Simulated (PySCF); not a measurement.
## NMR shielding calculation, with input and output: C8H5Cl

System: C8H5Cl (1-chloro-2-ethynylbenzene).
Method: GIAO PBE0/pcSseg-1 NMR shielding, non-relativistic, gas phase (PySCF 2.14.0).

The geometry comes from this level: GFN2-xTB, MD frame at 425 fs, 200 K. It belongs to a series of runs on one base structure; here: MD frame at 425 fs, 200 K. Figures and captions count atoms from 1; the log counts them from 0 in places.

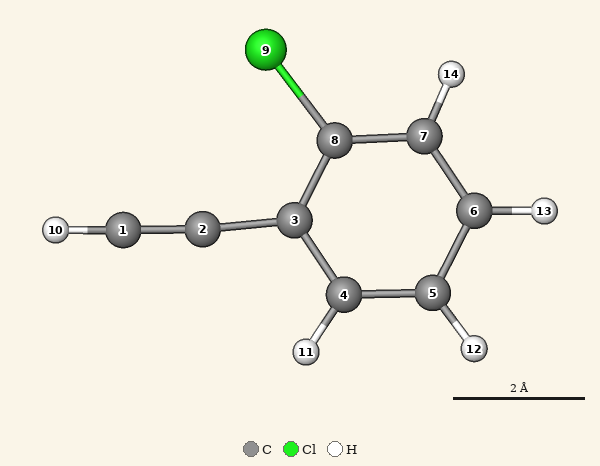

Fig. 1: The structure (ball-and-stick view, seen on its broad side; atoms are numbered from 1 in the order of the input). Bond lengths as drawn: C–C 1.22 to 1.42 Å, C–Cl 1.75 Å and C–H 1.04 to 1.08 Å.

## Input file
```
{"job": {"kind": "nmr", "xc": "PBE0", "basis": "pcSseg-1", "pop": false}, "charge": 0, "multiplicity": 1}
C      3.201100     0.338400    -0.383700
C      2.044300     0.049300    -0.129200
C      0.669000    -0.165900     0.131800
C      0.175500    -1.451700    -0.010200
C     -1.127200    -1.761400     0.240800
C     -1.995400    -0.705300     0.636600
C     -1.523400     0.589700     0.646300
C     -0.204200     0.867700     0.358200
Cl     0.475400     2.478100     0.282800
H      4.169300     0.598500    -0.665800
H      0.912700    -2.157500    -0.309200
H     -1.556900    -2.743400     0.159400
H     -2.997800    -0.976700     0.923500
H     -2.096600     1.402700     1.017000
```

The first line tells a small driver script what to run in PySCF; the rest is the geometry in Å.

Launch command:
```bash
OMP_NUM_THREADS=1 python <driver script> task.json out
```

## Output
```
coarse grid: 13416 points
cycle   1  E = -767.3015216646  dE =  1.717e+00  |g| = 3.988e-01  |ddm| = 4.095e+00
cycle   2  E = -767.2899651970  dE =  1.156e-02  |g| = 4.660e-01  |ddm| = 1.066e+00
cycle   3  E = -767.3383964752  dE = -4.843e-02  |g| = 1.413e-01  |ddm| = 6.039e-01
cycle   4  E = -767.3433458233  dE = -4.949e-03  |g| = 4.788e-02  |ddm| = 2.019e-01
cycle   5  E = -767.3437704620  dE = -4.246e-04  |g| = 2.570e-02  |ddm| = 5.785e-02
cycle   6  E = -767.3439279731  dE = -1.575e-04  |g| = 5.211e-03  |ddm| = 2.509e-02
cycle   7  E = -767.3439345138  dE = -6.541e-06  |g| = 1.618e-03  |ddm| = 6.013e-03
final grid: 128272 points
cycle   8  E = -767.3984215742  dE = -3.613e-05  |g| = 6.819e-03  |ddm| = 6.928e-02
cycle   9  E = -767.3984177777  dE =  3.797e-06  |g| = 7.671e-03  |ddm| = 1.876e-02
cycle  10  E = -767.3984327265  dE = -1.495e-05  |g| = 1.734e-03  |ddm| = 1.135e-02
cycle  11  E = -767.3984334138  dE = -6.873e-07  |g| = 5.261e-04  |ddm| = 2.370e-03
cycle  12  E = -767.3984334785  dE = -6.469e-08  |g| = 1.681e-04  |ddm| = 6.043e-04
cycle  13  E = -767.3984334846  dE = -6.127e-09  |g| = 6.658e-05  |ddm| = 2.002e-04
cycle  14  E = -767.3984334857  dE = -1.110e-09  |g| = 1.496e-05  |ddm| = 7.824e-05
cycle  15  E = -767.3984334858  dE = -5.593e-11  |g| = 4.354e-06  |ddm| = 2.035e-05
```

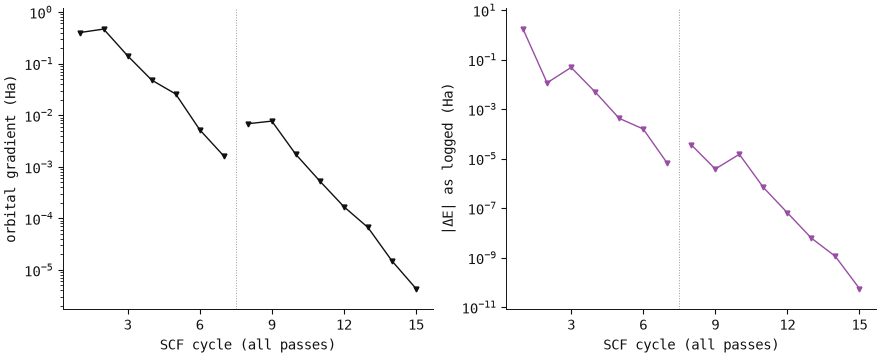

Fig. 2: Convergence of the self-consistent field: orbital gradient and size of the energy change against the SCF cycle. The dotted line marks the change from a coarse to the final integration grid. The first 7 cycles use a coarse grid, the final grid takes over at cycle 8, and the field converges after 15 cycles in all.

```
converged SCF energy = -767.3984334858

GIAO shielding tensors (ppm)
atom      isotropic    diamagn.    paramagn.     s11        s22        s33       span
  0 C       90.403     259.927    -169.524     30.299     43.012    197.899    167.600
  1 C       98.423     246.945    -148.522     -8.155      5.810    297.615    305.770
  2 C       60.429     256.489    -196.060    -32.783     57.412    156.659    189.442
  3 C       50.757     247.629    -196.872    -51.886     35.665    168.491    220.376
  4 C       53.956     252.632    -198.676    -56.237     37.547    180.559    236.796
  5 C       48.252     253.528    -205.275    -61.313     32.801    173.270    234.583
  6 C       57.624     248.009    -190.385    -35.270     40.970    167.172    202.442
  7 C       36.768     252.485    -215.717    -59.439     48.237    121.507    180.946
  8 Cl     687.088    1146.483    -459.395    501.966    599.985    959.313    457.347
  9 H       28.624      34.336      -5.711     24.188     25.168     36.517     12.330
 10 H       24.177      30.588      -6.411     19.802     23.514     29.214      9.412
 11 H       24.152      29.527      -5.375     21.219     24.552     26.684      5.465
 12 H       23.978      29.130      -5.151     20.939     24.316     26.680      5.741
 13 H       24.501      29.905      -5.404     19.917     24.133     29.454      9.537
```

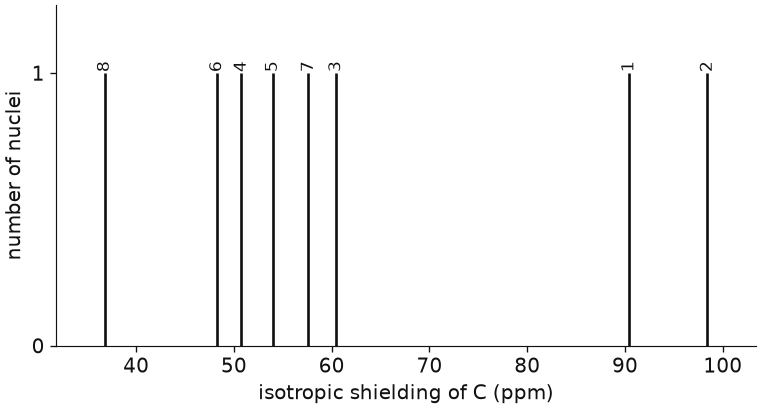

Fig. 3: Isotropic shieldings of the carbon nuclei in this fixed geometry, labelled by atom number; shielding grows to the right, so chemical shift grows to the left. The least shielded is C8 (36.8 ppm), the most shielded C2 (98.4 ppm).

## Summary

```tsv
quantity	value
outcome	converged
total energy	−767.398433 hartree
HOMO	−7.05 eV
LUMO	−1.36 eV
dipole moment	1.70 D
isotropic shielding, C	36.8 to 98.4 ppm
isotropic shielding, Cl	687.1 ppm
isotropic shielding, H	24.0 to 28.6 ppm
hardware	1 CPU thread, shared host
wall time	59 s
peak memory	0.84 GiB
```

Hardware used: one thread of AMD EPYC. The machine was shared with other jobs.
